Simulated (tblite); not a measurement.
# B3SiH5O4: geometry relaxation

B3SiH5O4, SMILES [SiH3]OB1OBOBO1, computed with GFN2-xTB geometry optimisation, gas phase (tblite 0.8.0).

It belongs to a series of runs on one base structure; here: H on B replaced by OSiH3.

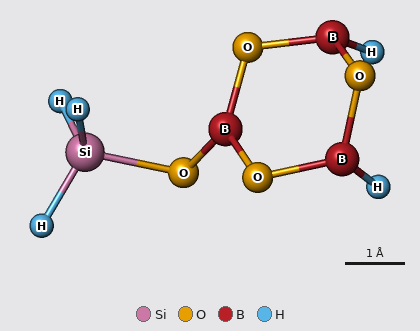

Fig. 1: The input geometry (ball-and-stick view, seen at a tilt).

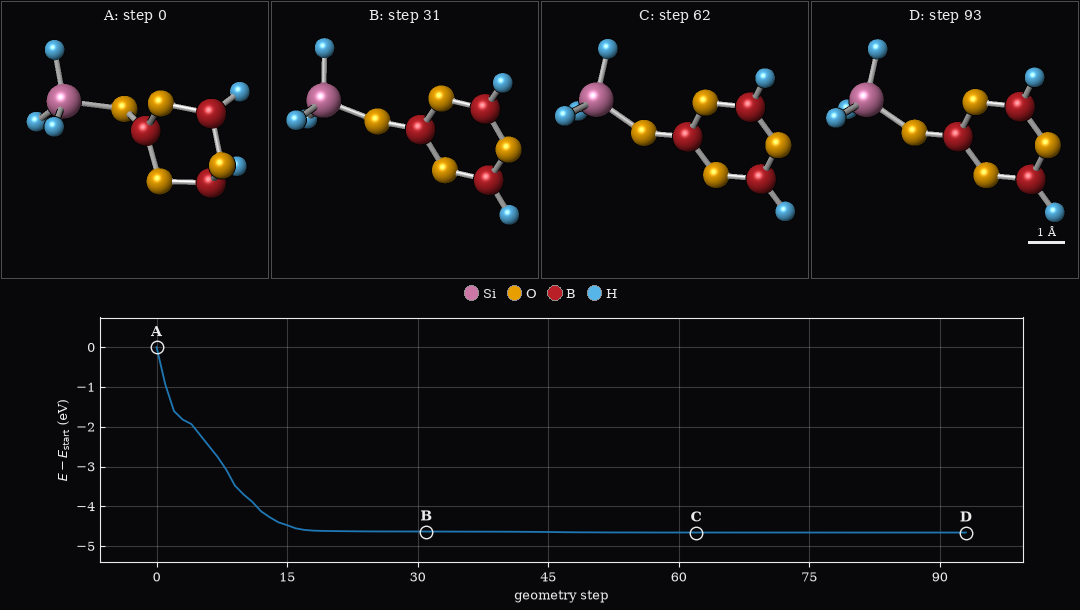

Fig. 2: Frames of the relaxation (ball-and-stick view, seen at a tilt) above the curves, on which the letters mark them (steps are counted from 0).

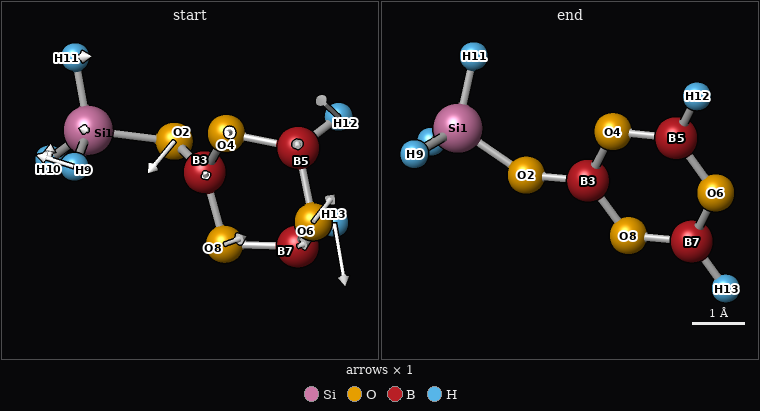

Fig. 3: Before (left) and after (right) the relaxation, at one scale (ball-and-stick view, seen at a tilt). The white arrows give the displacements, at true length. After 93 geometry steps the energy has fallen by 4.660 eV. The largest force component goes from 3.2 to 0.008 eV/Å. The largest move after the best rigid fit is that of H13, 1.36 Å. By element the largest moves are H 1.36 Å, O 0.99 Å, B 0.35 Å, Si 0.26 Å. Distances before and after: O2–B3 1.464 → 1.324 Å, B7–O8 1.477 → 1.354 Å, B5–O6 1.482 → 1.361 Å, O4–B5 1.473 → 1.355 Å. Among the angles that change: Si1–O2–B3 107.2° → 143.3°, B5–O6–B7 103.6° → 120.2°, B3–O8–B7 105.1° → 120.4°. (Atoms are counted from 1 in the order of the input.)

These pictures come from the run below.

The input:
```
{"job": {"kind": "relax", "xc": "GFN2-xTB", "basis": "xTB"}, "charge": 0, "multiplicity": 1}
Si     2.586800    -0.184600    -0.112800
O      1.049800    -0.789000    -0.624100
B      0.028200     0.104000    -0.075500
O     -0.496300    -0.002600     1.276200
B     -1.965400    -0.110400     1.263000
O     -2.611200     0.934100     0.433700
B     -2.078900     0.683100    -0.918700
O     -0.637900     0.970500    -1.065000
H      2.327700     1.135400     0.494400
H      3.458000    -0.068300    -1.275100
H      3.125700    -1.091000     0.912000
H     -2.378300    -1.210400     1.035800
H     -2.412600    -0.370500    -1.361400
```

The first line tells a small driver script what to run in tblite; the rest is the geometry in Å.

Launched with:
```bash
OMP_NUM_THREADS=1 python <driver script> task.json out
```

Log:
```
step      E/eV     max force
  0    -665.75754    3.972
  1    -666.69139    2.899
  2    -667.36394    2.349
  3    -667.57748    1.174
  4    -667.69017    1.134
  5    -667.96366    1.384
  6    -668.23877    2.002
  7    -668.51169    2.306
  8    -668.83274    2.435
  9    -669.23627    1.909
 10    -669.46034    1.688
 11    -669.64424    1.557
 12    -669.88147    1.386
 13    -670.03175    1.403
 14    -670.15886    1.200
 15    -670.23170    1.072
 16    -670.31165    0.762
 17    -670.35086    0.506
 18    -670.36892    0.250
 19    -670.37518    0.202
 20    -670.37907    0.177
 21    -670.38171    0.150
 22    -670.38397    0.145
 23    -670.38606    0.144
 24    -670.38786    0.119
 25    -670.38900    0.087
 26    -670.38947    0.055
 27    -670.38975    0.041
 28    -670.39004    0.047
 29    -670.39043    0.056
 30    -670.39092    0.052
 31    -670.39139    0.049
 32    -670.39178    0.057
 33    -670.39218    0.081
 34    -670.39270    0.081
 35    -670.39329    0.054
 36    -670.39380    0.046
 37    -670.39416    0.050
 38    -670.39451    0.074
 39    -670.39501    0.085
 40    -670.39579    0.077
 41    -670.39683    0.102
 42    -670.39806    0.126
 43    -670.39954    0.121
 44    -670.40131    0.087
 45    -670.40339    0.120
 46    -670.40585    0.152
 47    -670.40836    0.145
 48    -670.41018    0.111
 49    -670.41177    0.112
 50    -670.41218    0.125
 51    -670.41355    0.111
 52    -670.41410    0.044
 53    -670.41437    0.037
 54    -670.41463    0.051
 55    -670.41494    0.070
 56    -670.41534    0.071
 57    -670.41564    0.039
 58    -670.41577    0.023
 59    -670.41584    0.020
 60    -670.41590    0.023
 61    -670.41597    0.020
 62    -670.41602    0.019
 63    -670.41605    0.018
 64    -670.41608    0.015
 65    -670.41611    0.017
 66    -670.41615    0.013
 67    -670.41617    0.011
 68    -670.41618    0.010
 69    -670.41620    0.014
 70    -670.41624    0.020
 71    -670.41628    0.021
 72    -670.41633    0.016
 73    -670.41636    0.013
 74    -670.41638    0.013
 75    -670.41641    0.019
 76    -670.41645    0.019
 77    -670.41648    0.014
 78    -670.41650    0.013
 79    -670.41652    0.013
 80    -670.41656    0.024
 81    -670.41663    0.033
 82    -670.41671    0.031
 83    -670.41676    0.016
 84    -670.41678    0.014
 85    -670.41680    0.016
 86    -670.41684    0.019
 87    -670.41690    0.025
 88    -670.41697    0.020
 89    -670.41701    0.019
 90    -670.41704    0.017
 91    -670.41706    0.013
 92    -670.41709    0.012
 93    -670.41711    0.009
```

Trajectory as extended XYZ (Å, eV, eV/Å), 8 of the 94 frames kept, from step=0 to step=93:
```
13
Properties=species:S:1:pos:R:3:forces:R:3 step=0 energy=-665.75754
Si    2.5868   -0.1846   -0.1128   -1.0610  -0.3740  -0.0360
O     1.0498   -0.7890   -0.6241   -0.6030   3.1560   2.3350
B     0.0282    0.1040   -0.0755   -0.1490  -0.6360  -1.0400
O    -0.4963   -0.0026    1.2762   -1.4200  -0.3030  -2.3760
B    -1.9654   -0.1104    1.2630    1.6520   1.4650  -3.1560
O    -2.6112    0.9341    0.4337    1.7640  -2.1740  -0.7250
B    -2.0789    0.6831   -0.9187    2.1450  -0.2940   2.8040
O    -0.6379    0.9705   -1.0650   -1.5860  -2.1260   2.0120
H     2.3277    1.1354    0.4944    0.2370  -0.1180  -0.0840
H     3.4580   -0.0683   -1.2751   -0.1880  -0.1080  -0.1370
H     3.1257   -1.0910    0.9120   -0.1530  -0.0170  -0.1690
H    -2.3783   -1.2104    1.0358   -0.1630   0.4990   1.3470
H    -2.4126   -0.3705   -1.3614   -0.4750   1.0290  -0.7760
13
Properties=species:S:1:pos:R:3:forces:R:3 step=13 energy=-670.03175
Si    2.8230   -0.0270    0.0264   -0.1120   0.0060  -0.0080
O     1.2720   -0.1514   -0.3724   -0.7690   0.0330   0.2050
B    -0.0319   -0.0156   -0.1436    1.1440   0.0300  -0.5990
O    -0.6086   -0.4425    1.0056    0.0420   0.0280   0.6960
B    -1.9294   -0.2793    1.2126   -0.9650  -0.7490  -0.6910
O    -2.6843    0.2293    0.1691    0.2610   0.1890   0.2750
B    -2.1120    0.5535   -1.0459   -0.6110  -0.9830   0.2120
O    -0.7685    0.4979   -1.1731   -0.4930   0.1950  -0.1030
H     2.8801    1.3349    0.6404    0.3360  -0.5400  -0.1310
H     3.3346   -0.1808   -1.3461    0.3370   0.1090   0.3110
H     3.1226   -1.1924    0.8995    0.1190   0.4530  -0.1260
H    -2.4797   -0.8674    2.1113    0.3900   0.7440  -0.3980
H    -2.8224    0.5413   -2.0015    0.3190   0.4850   0.3580
13
Properties=species:S:1:pos:R:3:forces:R:3 step=27 energy=-670.38975
Si    2.8338   -0.0220    0.0136   -0.0330  -0.0100   0.0100
O     1.2602   -0.0565   -0.3440   -0.0120   0.0070  -0.0280
B    -0.0480   -0.0527   -0.1844   -0.0070   0.0400   0.0020
O    -0.6374   -0.4542    0.9961    0.0120   0.0120   0.0300
B    -1.9824   -0.3793    1.1486    0.0050   0.0070  -0.0020
O    -2.7661    0.0543    0.1240    0.0200  -0.0040   0.0060
B    -2.1999    0.4262   -1.0576    0.0030  -0.0010   0.0140
O    -0.8561    0.3802   -1.2119   -0.0150  -0.0190  -0.0200
H     3.0924    1.2692    0.6487    0.0190   0.0190   0.0030
H     3.4719   -0.1551   -1.2944    0.0200  -0.0100   0.0100
H     3.1692   -1.1265    0.9127   -0.0170  -0.0160  -0.0010
H    -2.4685   -0.6760    2.1697    0.0140  -0.0300   0.0020
H    -2.8733    0.7929   -1.9388   -0.0090   0.0050  -0.0260
13
Properties=species:S:1:pos:R:3:forces:R:3 step=40 energy=-670.39579
Si    2.8244   -0.0291    0.0237   -0.0020   0.0430   0.0030
O     1.2618   -0.0080   -0.3876   -0.0170   0.0130  -0.0230
B    -0.0446   -0.0125   -0.2040    0.0020   0.0360   0.0200
O    -0.6109   -0.3814    1.0001    0.0040  -0.0550  -0.0290
B    -1.9587   -0.3743    1.1532    0.0270   0.0390  -0.0140
O    -2.7617    0.0514    0.1390    0.0540  -0.0420  -0.0350
B    -2.2148    0.4159   -1.0553   -0.0220   0.0300  -0.0210
O    -0.8737    0.3681   -1.2343   -0.0310   0.0000   0.0190
H     3.1068    1.2633    0.6575    0.0060  -0.0740  -0.0160
H     3.5034   -0.1853   -1.2648   -0.0270  -0.0060   0.0550
H     3.0904   -1.1496    0.9279   -0.0090   0.0220  -0.0030
H    -2.4283   -0.7362    2.1615    0.0110   0.0220  -0.0010
H    -2.8984    0.7782   -1.9344    0.0060  -0.0280   0.0450
13
Properties=species:S:1:pos:R:3:forces:R:3 step=53 energy=-670.41437
Si    2.7606   -0.0411    0.0666   -0.0030  -0.0050  -0.0050
O     1.2735    0.2208   -0.5284    0.0150  -0.0310   0.0130
B    -0.0247    0.1216   -0.2965    0.0010   0.0010   0.0080
O    -0.5038   -0.3159    0.9227   -0.0100  -0.0050  -0.0020
B    -1.8397   -0.3956    1.1386   -0.0020  -0.0040  -0.0100
O    -2.7132   -0.0404    0.1577   -0.0100  -0.0100  -0.0050
B    -2.2517    0.3817   -1.0516    0.0000   0.0160   0.0050
O    -0.9199    0.4563   -1.2824   -0.0090   0.0230   0.0130
H     3.1614    1.1927    0.7438   -0.0010   0.0040  -0.0220
H     3.5038   -0.3222   -1.1597    0.0300   0.0110   0.0130
H     2.7950   -1.1720    0.9952   -0.0220   0.0030  -0.0020
H    -2.2428   -0.7724    2.1695    0.0240   0.0030   0.0110
H    -3.0026    0.6868   -1.8929   -0.0140  -0.0060  -0.0180
13
Properties=species:S:1:pos:R:3:forces:R:3 step=66 energy=-670.41615
Si    2.7543   -0.0464    0.0677   -0.0010  -0.0090   0.0090
O     1.2748    0.2172   -0.5470    0.0030  -0.0040   0.0010
B    -0.0234    0.1343   -0.3038    0.0010  -0.0020  -0.0020
O    -0.4959   -0.3139    0.9139    0.0030  -0.0010   0.0020
B    -1.8299   -0.4008    1.1364    0.0000   0.0030  -0.0030
O    -2.7106   -0.0556    0.1581    0.0010   0.0020  -0.0040
B    -2.2562    0.3861   -1.0474   -0.0030  -0.0030  -0.0040
O    -0.9257    0.4885   -1.2764   -0.0010  -0.0020   0.0010
H     3.1577    1.1915    0.7346   -0.0070   0.0110   0.0030
H     3.5273   -0.3299   -1.1392   -0.0020  -0.0070  -0.0030
H     2.7563   -1.1721    1.0032    0.0000   0.0080  -0.0040
H    -2.2212   -0.7731    2.1737    0.0080  -0.0030  -0.0010
H    -3.0119    0.6747   -1.8913   -0.0030   0.0080   0.0060
13
Properties=species:S:1:pos:R:3:forces:R:3 step=80 energy=-670.41656
Si    2.7496   -0.0473    0.0719   -0.0080   0.0180  -0.0130
O     1.2763    0.2053   -0.5632   -0.0020   0.0010  -0.0060
B    -0.0216    0.1317   -0.3147    0.0070  -0.0120   0.0040
O    -0.4881   -0.3130    0.9069   -0.0040  -0.0060  -0.0070
B    -1.8209   -0.4058    1.1336    0.0030   0.0040   0.0000
O    -2.7056   -0.0603    0.1588    0.0010   0.0040   0.0110
B    -2.2569    0.3912   -1.0451   -0.0010  -0.0010   0.0050
O    -0.9274    0.4898   -1.2824    0.0000  -0.0020   0.0110
H     3.1345    1.2030    0.7278    0.0080  -0.0030  -0.0030
H     3.5313   -0.3466   -1.1258    0.0020   0.0020   0.0050
H     2.7475   -1.1606    1.0201   -0.0010  -0.0080   0.0140
H    -2.2051   -0.7824    2.1723    0.0000   0.0000  -0.0120
H    -3.0179    0.6955   -1.8779   -0.0060   0.0030  -0.0100
13
Properties=species:S:1:pos:R:3:forces:R:3 step=93 energy=-670.41711
Si    2.7458   -0.0421    0.0745   -0.0060   0.0000  -0.0010
O     1.2769    0.1809   -0.5827    0.0000   0.0060  -0.0010
B    -0.0207    0.1081   -0.3302    0.0050  -0.0020   0.0040
O    -0.4828   -0.3465    0.8894   -0.0060   0.0010  -0.0010
B    -1.8146   -0.4145    1.1299   -0.0050  -0.0030  -0.0010
O    -2.7032   -0.0386    0.1700    0.0000   0.0000   0.0010
B    -2.2592    0.4077   -1.0374    0.0030  -0.0010   0.0000
O    -0.9304    0.4825   -1.2878    0.0050  -0.0010   0.0030
H     3.1155    1.2250    0.7066    0.0010   0.0040  -0.0080
H     3.5434   -0.3627   -1.1068   -0.0020   0.0010   0.0010
H     2.7438   -1.1298    1.0526    0.0000  -0.0060   0.0040
H    -2.1962   -0.7976    2.1668    0.0030   0.0010  -0.0030
H    -3.0226    0.7281   -1.8627    0.0000   0.0010   0.0010
```

Results in brief:

- outcome: converged
- total energy: −670.4171 eV
- hardware: 1 CPU thread, shared host
- peak memory: 0.18 GiB

Timing: the GFN2-xTB geometry optimisation behind this (13 atoms in its input) needed 0.43 s (wall time) on one thread of Arm Neoverse V2. The machine was shared with other jobs.
